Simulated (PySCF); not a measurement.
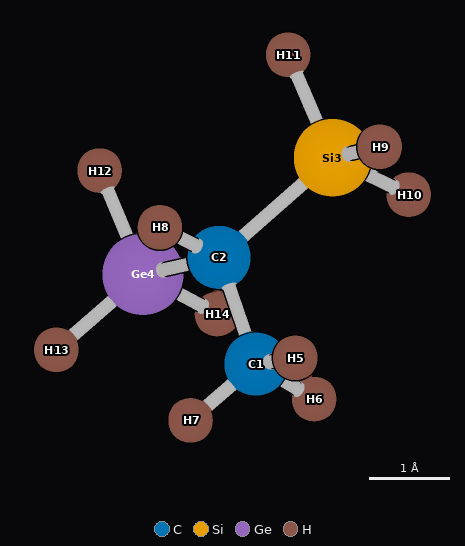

Fig. 1: The input geometry (ball-and-stick view, seen at a tilt; atoms are numbered from 1 in the order of the input). Sticks mark near contacts.

# C₂H₁₀GeSi: geometry relaxation

The run: geometry relaxation of C₂H₁₀GeSi. Method and program: PBE0-D3(BJ)/def2-SVP geometry optimisation, gas phase (PySCF 2.14.0).

It belongs to a series of runs on one base structure; here: H on C replaced by CH3.

## Input
```
{"job": {"xc": "PBE0", "basis": "def2-SVP", "d3": "d3bj", "grid": 1, "shake": 0.01, "kind": "geom"}, "charge": 0, "multiplicity": 1}
C     -0.133660     1.346420    -0.937660
C     -0.046570     0.363900     0.199160
Si    -1.559050    -0.807200     0.267650
Ge     1.679770    -0.651010     0.058840
H     -1.062930     1.963530    -0.861060
H     -0.188030     0.862440    -1.904210
H      0.709770     2.048720    -0.952960
H      0.014280     0.925490     1.140720
H     -2.755410     0.010400     0.431840
H     -1.612390    -1.592530    -0.948640
H     -1.406440    -1.697010     1.440180
H      1.848420    -1.597060     1.214530
H      2.810720     0.271370     0.026360
H      1.694370    -1.462540    -1.187500
```

The first line tells a small driver script what to run in PySCF; the rest is the geometry in Å.

Launch command:
```bash
OMP_NUM_THREADS=1 python <driver script> task.json out
```

## Output
```
step   0  E = -2447.81317293  max force = 0.033966
step   1  E = -2447.82019343  max force = 0.008900
step   2  E = -2447.82093125  max force = 0.001928
step   3  E = -2447.82095962  max force = 0.000311
step   4  E = -2447.82096326  max force = 0.000298
optimisation converged
```

## Trajectory as extended XYZ (Å, eV, eV/Å), 5 frames, from step=0 to step=4
```
14
Properties=species:S:1:pos:R:3:forces:R:3 step=0 energy=-66608.38915
C    -0.1337    1.3464   -0.9377   -0.8034   0.9814   0.0960
C    -0.0466    0.3639    0.1992    0.4254  -0.9202   0.0650
Si   -1.5591   -0.8072    0.2676    1.2651   0.7001   0.7153
Ge    1.6798   -0.6510    0.0588   -1.7466  -0.0086   0.5109
H    -1.0629    1.9635   -0.8611    0.3805  -0.1543  -0.0371
H    -0.1880    0.8624   -1.9042    0.0863  -0.3340  -0.6506
H     0.7098    2.0487   -0.9530    0.1362   0.0855  -0.0629
H     0.0143    0.9255    1.1407   -0.0597  -0.0834   0.2974
H    -2.7554    0.0104    0.4318   -0.7031   0.3053  -0.0012
H    -1.6124   -1.5925   -0.9486   -0.1372  -0.4940  -0.7654
H    -1.4064   -1.6970    1.4402   -0.0767  -0.2588   0.1929
H     1.8484   -1.5971    1.2145    0.0580  -0.4191   0.5956
H     2.8107    0.2714    0.0264    1.2311   1.1272  -0.0279
H     1.6944   -1.4625   -1.1875   -0.0558  -0.5271  -0.9281
14
Properties=species:S:1:pos:R:3:forces:R:3 step=1 energy=-66608.58019
C    -0.0788    1.6208   -0.8469    0.0352  -0.1087  -0.1109
C     0.0385    0.6085    0.2975   -0.0825  -0.0107   0.1272
Si   -1.4853   -0.4987    0.4519   -0.0285  -0.0137  -0.1823
Ge    1.6800   -0.4655    0.1397    0.4577   0.1651  -0.1126
H    -0.9612    2.2680   -0.7310   -0.0606   0.0268   0.0135
H    -0.1690    1.1209   -1.8285   -0.0041   0.0268   0.0879
H     0.8022    2.2801   -0.9030    0.0208   0.0067   0.0102
H     0.1361    1.1481    1.2595    0.0084  -0.0547  -0.0411
H    -2.7342    0.3180    0.5987    0.0422   0.0057   0.0102
H    -1.6199   -1.3254   -0.7948   -0.0147   0.0325   0.0684
H    -1.3833   -1.4267    1.6195    0.0414   0.0232   0.0200
H     1.8507   -1.4218    1.3532   -0.0238   0.1464  -0.1896
H     2.8981    0.5407    0.0846   -0.4017  -0.4256   0.0102
H     1.6523   -1.3018   -1.1794    0.0103   0.1803   0.2888
14
Properties=species:S:1:pos:R:3:forces:R:3 step=2 energy=-66608.60027
C    -0.0823    1.6178   -0.8463    0.0071   0.0082  -0.0215
C     0.0378    0.6078    0.2985   -0.0060  -0.0227   0.0403
Si   -1.4831   -0.4984    0.4434   -0.0062  -0.0209  -0.0440
Ge    1.6848   -0.4574    0.1403    0.0991   0.0979  -0.0221
H    -0.9700    2.2614   -0.7304    0.0023   0.0006  -0.0033
H    -0.1712    1.1154   -1.8239   -0.0038   0.0001   0.0073
H     0.7971    2.2802   -0.9020   -0.0072   0.0068  -0.0040
H     0.1336    1.1425    1.2613   -0.0120  -0.0092   0.0009
H    -2.7251    0.3242    0.5989    0.0075   0.0090   0.0069
H    -1.6276   -1.3250   -0.7975   -0.0077   0.0062   0.0118
H    -1.3681   -1.4203    1.6149    0.0076   0.0038   0.0102
H     1.8503   -1.4089    1.3394   -0.0066  -0.0063   0.0118
H     2.8939    0.5096    0.0859   -0.0662  -0.0747   0.0013
H     1.6564   -1.2836   -1.1614   -0.0081   0.0010   0.0044
14
Properties=species:S:1:pos:R:3:forces:R:3 step=3 energy=-66608.60104
C    -0.0838    1.6182   -0.8465    0.0007   0.0027   0.0007
C     0.0382    0.6075    0.2988    0.0160  -0.0062  -0.0012
Si   -1.4817   -0.5002    0.4412    0.0004  -0.0092  -0.0060
Ge    1.6882   -0.4540    0.1402   -0.0013   0.0143   0.0021
H    -0.9735    2.2592   -0.7314   -0.0011   0.0003  -0.0003
H    -0.1716    1.1149   -1.8234   -0.0008  -0.0024  -0.0011
H     0.7928    2.2842   -0.9030   -0.0021   0.0008   0.0007
H     0.1310    1.1404    1.2627   -0.0129  -0.0004   0.0032
H    -2.7206    0.3260    0.6016    0.0015   0.0036   0.0041
H    -1.6318   -1.3260   -0.7985   -0.0030   0.0016   0.0008
H    -1.3629   -1.4206    1.6140    0.0004   0.0018   0.0010
H     1.8492   -1.4065    1.3398   -0.0034  -0.0034   0.0044
H     2.8967    0.5026    0.0860    0.0111   0.0044  -0.0014
H     1.6562   -1.2805   -1.1604   -0.0054  -0.0077  -0.0071
14
Properties=species:S:1:pos:R:3:forces:R:3 step=4 energy=-66608.60114
C    -0.0848    1.6183   -0.8464   -0.0028   0.0011   0.0021
C     0.0386    0.6072    0.2986    0.0153  -0.0002  -0.0059
Si   -1.4806   -0.5014    0.4407    0.0001  -0.0030   0.0012
Ge    1.6896   -0.4523    0.1398   -0.0072  -0.0012   0.0025
H    -0.9758    2.2575   -0.7314   -0.0005  -0.0006  -0.0003
H    -0.1716    1.1148   -1.8233    0.0003  -0.0003  -0.0008
H     0.7904    2.2861   -0.9026   -0.0007   0.0001   0.0007
H     0.1292    1.1397    1.2630   -0.0092   0.0003   0.0018
H    -2.7182    0.3263    0.6041    0.0005   0.0008   0.0025
H    -1.6336   -1.3262   -0.7991   -0.0013   0.0008  -0.0008
H    -1.3605   -1.4218    1.6134   -0.0003  -0.0003  -0.0004
H     1.8488   -1.4049    1.3400   -0.0001  -0.0005   0.0004
H     2.8997    0.5022    0.0847    0.0077   0.0058  -0.0017
H     1.6551   -1.2803   -1.1604   -0.0018  -0.0028  -0.0013
```

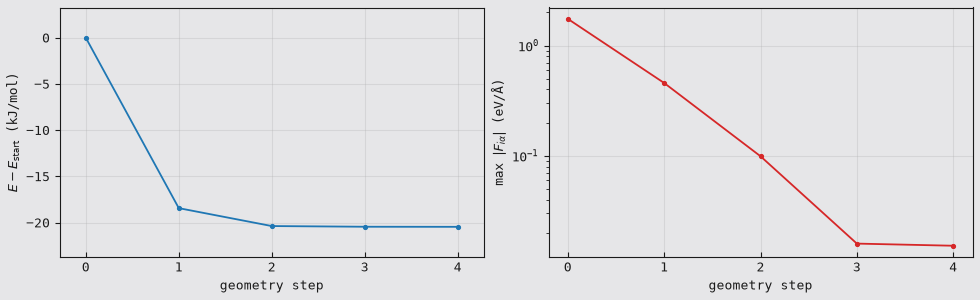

Fig. 2: Progress of the relaxation, step by step (steps are counted from 0).

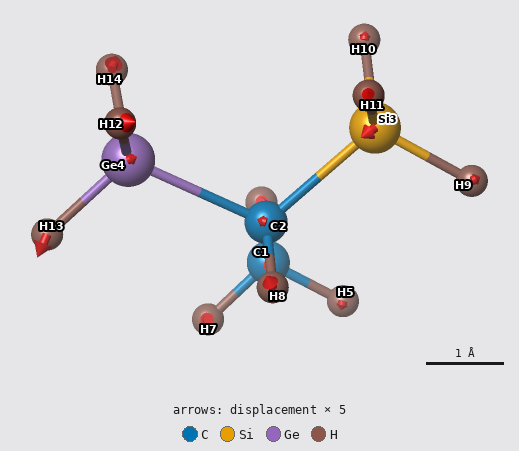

Fig. 3: The starting structure with the displacements as red arrows, magnified 5 times (ball-and-stick view, seen at a tilt). The two geometries are laid on each other by the best rigid fit. The atom that moves furthest after the best rigid fit is H13 (0.066 Å). By element the largest moves are H 0.066 Å, Si 0.050 Å, C 0.030 Å, Ge 0.026 Å. Among the contacts that change: Ge4–H13 1.460 → 1.542 Å, Ge4–H14 1.487 → 1.542 Å, Si3–H10 1.449 → 1.497 Å, Si3–H9 1.458 → 1.498 Å. Among the angles that change: H9–Si3–H10 111.6° → 108.1°, Si3–C2–H8 109.0° → 106.5°, C2–Si3–H11 108.3° → 110.9°. The energy falls by 20.5 kJ/mol in 4 geometry steps. Largest force component: 1.7 eV/Å at the start, 0.015 eV/Å at the end. (Atoms are counted from 1 in the order of the input.)

## Key numbers

```tsv
quantity	value
outcome	converged
total energy	−2447.820963 hartree
dipole moment	0.87 D
point group	C1
hardware	1 CPU thread, shared host
wall time	33 s
peak memory	0.5 GiB
```

Hardware: one thread of Arm Neoverse V2. The machine was shared with other jobs.
